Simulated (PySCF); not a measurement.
**C6H5FO2Si: density, localisation and related maps**

Input

```
{"job": {"kind": "nmr", "xc": "PBE0", "basis": "pcSseg-1"}, "charge": 0, "multiplicity": 1}
C      0.237829     3.079031    -1.548475
C      0.507551     2.240106    -0.731509
Si     0.924603     0.910120     0.475531
F      1.566370     1.562267     1.794041
C     -0.482608    -0.179531     0.916010
C     -1.409627    -0.906527     1.172274
C     -2.513588    -1.774381     1.492539
O      2.256905     0.044368    -0.026716
C      2.375473    -0.716940    -1.084136
O      1.528807    -0.931746    -1.896724
H      0.004870     3.822197    -2.255806
H     -2.481206    -2.041652     2.548195
H     -3.454630    -1.267504     1.282096
H     -2.456751    -2.682033     0.892755
H      3.391588    -1.149785    -1.131162
```

Command:

```sh
OMP_NUM_THREADS=1 python probes_run.py task.json out
```

Geometry: GFN2-xTB.

Method: PBE0/pcSseg-1, SCF density, gas phase, non-relativistic (PySCF 2.14.0).

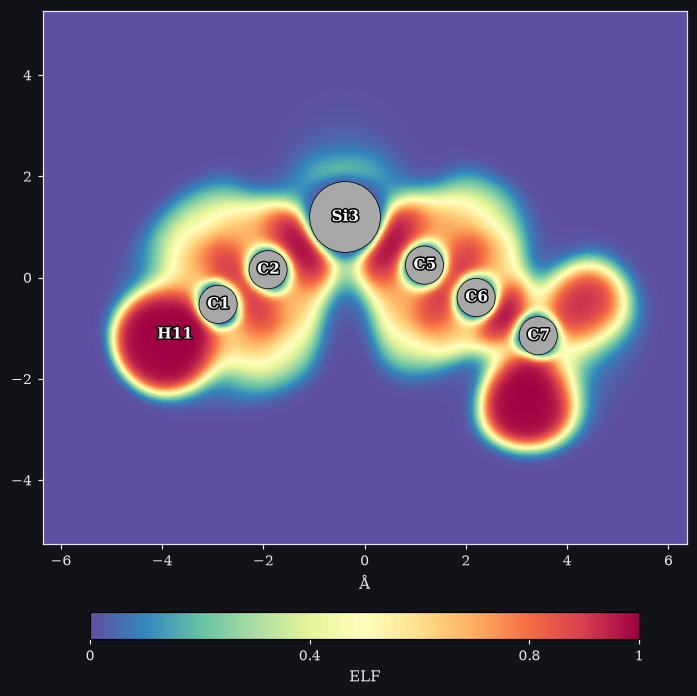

Figure 1. ELF on the plane of atoms C2, Si3 and C5. Grey discs cover the atomic cores.

Question: Interpret the plot.

Answer:
- The section cuts through C, Si and H sites.
- C–C (1.20 Å): the ELF peaks at about 0.85 between the atoms; a multiple bond.
- C–Si (1.83 Å): the ELF peaks at about 0.95 between the atoms; localised, covalent bonding.
- C–H (1.05 Å): the ELF climbs to about 1 towards the hydrogen, as it does in any bond to H (an ordinary covalent bond to hydrogen).

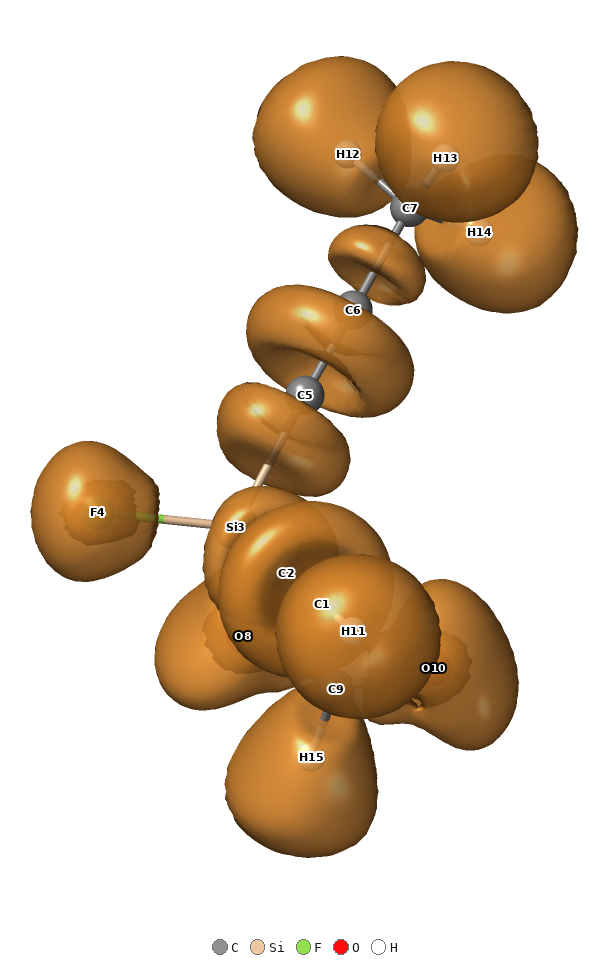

Figure 2. Isosurface of the ELF at 0.75 (orange), seen at an oblique angle. Only the valence region is drawn (cores and ρ < 0.01 e/Å³ removed).

Question: Where are the electrons localised?

Answer: The ELF exceeds this value in three regions between bonded C–C atoms (shared pairs), two regions between bonded C–Si atoms (shared pairs), five regions around hydrogen nuclei, two regions on O in which the atom's valence shell and bonds are merged and one region wrapped around F (its lone pairs, merged into a ring or cap). Along the contacts the grid gives the following. C–O (1.19 Å): the ELF peaks at about 0.85 between the atoms (a short, multiple covalent bond).

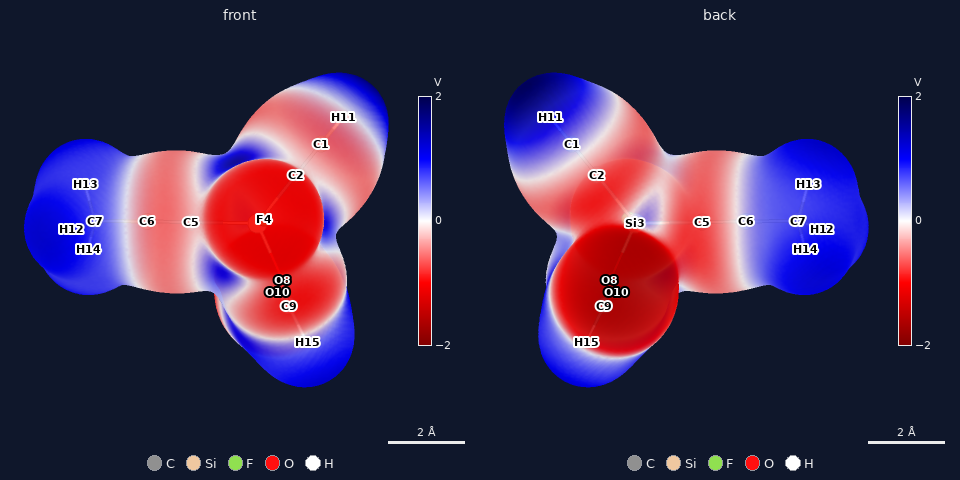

Figure 3. The molecular electrostatic potential painted on the density surface at 0.002 e/bohr³, seen from the front and from behind; the colour scale runs from red (negative) to blue (positive).

Question: Which sites attract a positive test charge, and which a negative one?

Answer: A positive charge is drawn to the negative regions and a negative charge to the positive ones. The most negative region (about −1.6 V) lies over O10, the most positive (about +1.8 V) over H11. O10 is a likely acceptor of a hydrogen bond.

Time and hardware: the PBE0/pcSseg-1 NMR shielding run behind this (15 atoms in its input) needed 83 s of wall time on one thread of Arm Neoverse N1, with a peak memory of 0.9 GiB. The host was shared, so the time is rough.
